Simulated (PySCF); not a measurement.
C₂H₆O₃S

```xyz
12

C     1.7593   -0.8550    0.4084
O     0.3822   -0.4975    0.5848
S    -0.2193    0.4317   -0.5564
C    -1.8457    0.5598    0.0918
O     0.4243    1.7072   -0.5099
O    -0.2409   -0.2947   -1.7872
H     1.8871   -1.4154   -0.5189
H     2.3829    0.0401    0.4008
H     2.0094   -1.4795    1.2623
H    -2.3969    1.1922   -0.6037
H    -1.7993    1.0243    1.0745
H    -2.2881   -0.4331    0.1371
```

Geometry: PBE0-D3(BJ)/def2-TZVP.

Method: PySCF, PBE0/pcSseg-2, SCF density, gas phase, non-relativistic.

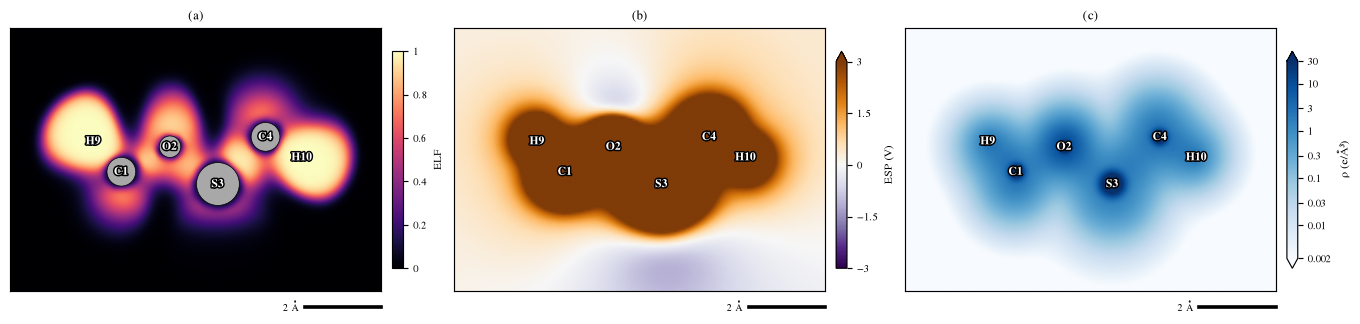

Figure 1. (a) ELF; (b) electrostatic potential; (c) electron density on the plane of atoms C1, O2 and S3. Grey discs cover the atomic cores in the ELF map.

Question: What does the map show?

Answer: Atoms in the plane: C, O, S and H.
C–O (1.43 Å): the density is about 1.9 e/Å³ at the midpoint, with its minimum of 1.6 e/Å³ about 0.5 Å from C; the ELF peaks at about 0.90 between the atoms; a shared but strongly polarised pair.
C–S (1.76 Å): the density is about 1.5 e/Å³ at the midpoint; the ELF peaks at about 0.95 between the atoms, as expected for a covalent bond.
C–H (1.09 Å): ρ at the midpoint is about 2.1 e/Å³; the ELF climbs to about 1 towards the hydrogen, as it does in any bond to H (a covalent bond by its length).
S–O (1.59 Å): ρ at the midpoint is about 1.8 e/Å³; the ELF peaks at about 0.85 between the atoms, as expected for a shared but strongly polarised pair.
The ELF also peaks beside O2, away from the bonds: lone-pair regions.
In this plane, outside the dense part of the molecule, the potential is most negative (−1.1 V) near O6, which lies off the plane.

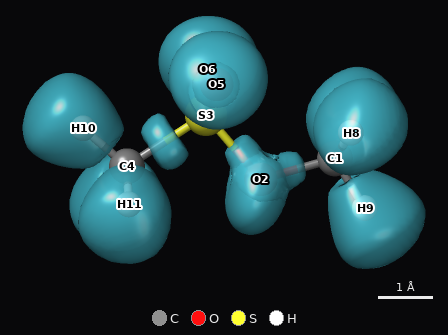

Figure 2. Isosurface of the ELF at 0.75 (cyan), seen across its widest extent. Core shells and regions of very low density are left out.

Question: Describe the localisation domains.

Answer: At this value the surface marks out one region between bonded C–S atoms (shared pairs), six regions around hydrogen nuclei and three regions on O in which the atom's valence shell and bonds are merged.


S–O (1.43 Å): the ELF peaks at about 0.80 between the atoms (a short, strongly polar bond).

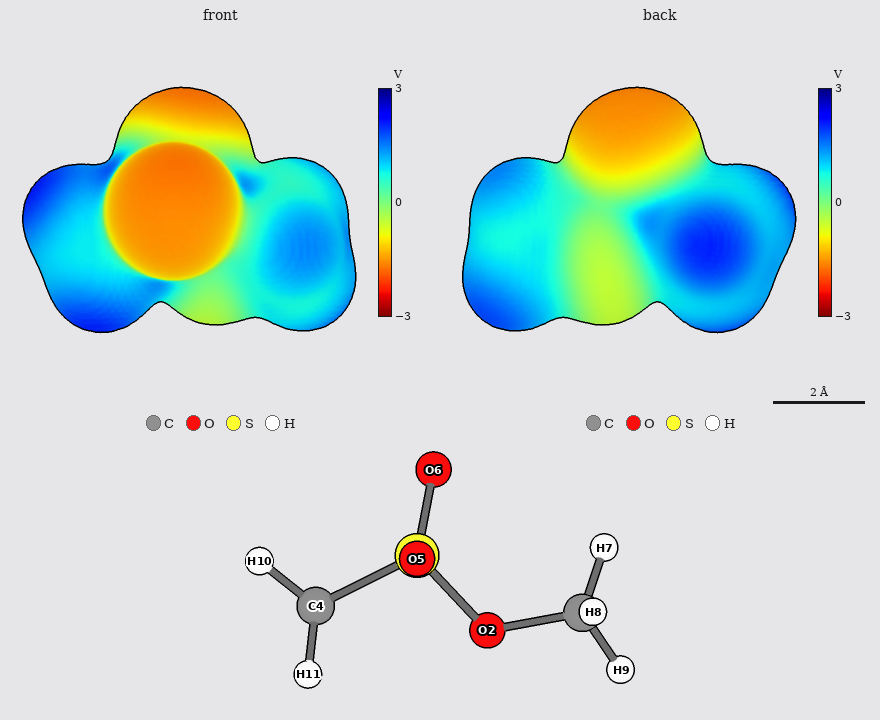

Figure 3. The molecular electrostatic potential painted on the density surface at 0.004 e/bohr³, seen from the front and from behind; red is negative and blue positive. The bare structure is drawn below in the same view.

Question: Where is the surface potential most negative and most positive?

Answer: The most negative region (about −1.7 V) lies over O5 and O6, the most positive (about +2.0 V) over H10, H11 and H12.

Question: What dipole moment does the calculation give?

Answer: Its dipole moment is 3.16 D.

Cost: the PBE0/pcSseg-2 NMR shielding run behind this (12 atoms in its input) took 42 s of wall time on one thread of Arm Neoverse V2, with a peak memory of 1.3 GiB. The host was shared, so the time is rough.
